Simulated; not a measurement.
# 1T-SbSCl monolayer: gap against applied field, fitted and tested on a withheld row

System: 1T-SbSCl monolayer, 1 Cl, 1 Sb and 1 S in the cell. Cell as run: a = 3.892, b = 3.892, c = 21.194 Å, angles 90.0, 90.0, 120.0°, 3 atoms. From the study “1T-SbSCl monolayer in a perpendicular field”.

Method: plane-wave DFT, PBE-D3(BJ), built-in PAW; response to a field along the normal, atoms held. The program's warnings: xc potential rough in thin density. Semilocal functionals give gaps that are too small, and excitons are not included. The field series itself is without spin-orbit coupling.

The smaller of the gaps on the path and on the k-mesh, counted as 0 under 0.03 eV.

The table, with one value held back:

```
applied field (V/Å)  gap (eV)
               -0.2    1.4834
               -0.1         ?
                  0    1.4751
                0.1    1.4708
                0.2    1.4665
               0.35    1.4598
```

Q: Fit the rows given and predict the gap at applied field = -0.1 V/Å.

**Law.** A field shifts band edges to first order where they sit on different layers and to second order through mixing, so the gap is fitted as a parabola in the field. In symbols, E_g = c0 + c1 F + c2 F², with gap in eV.

**Fit.** Least squares on 5 rows gives c0 = 1.47509, c1 = -0.042308 and c2 = -0.0039232.

```
applied field (V/Å)  computed      fit  computed − fit
               -0.2    1.4834  1.48339         0.00001
                  0    1.4751  1.47509         0.00001
                0.1    1.4708  1.47082        -0.00002
                0.2    1.4665  1.46647         0.00003
               0.35    1.4598  1.45980         0.00000
```

The linear term is -0.0423 eV per V/Å and the quadratic one -0.00392 eV per (V/Å)².

**Prediction.** At applied field = -0.1 V/Å the law predicts 1.47928 eV. The computed value is 1.4793 eV, within one unit of its last digit of the prediction. The row lies between fitted rows, so this is an interpolation. The miss is of the size of the rounding of the printed values.

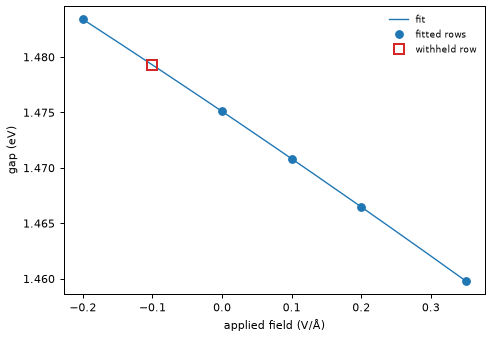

The rows, the fitted law and the withheld row.

Wall times in the study that this comes from, which may hold more runs than are used here (PBE-D3(BJ), SbSCl, 3 atoms, k-mesh 12×12×1, cutoff 420 eV), all on 2 threads of Arm Neoverse N1, shared host:

| run | runs | wall time |
| --- | --- | --- |
| SCF, bands and DOS | 2 | 33 to 35 s each |
| SCF and bands | 4 | 20 to 22 s each |

[Logs are printed without paths, hosts, clocks, repeated set-up lines and the standing remarks that a program may print on its own settings, such as how far it seeks lower states.]

[Hosts, paths, dates, database ids (printed as entryN), source tags and the programs' standing remarks are cut or masked in the printed files.]

[Maps of the electrostatic potential energy from the program leave out the sawtooth potential of an applied field or a dipole correction, so their vacuum need not be flat; planar profiles and work functions include it.]
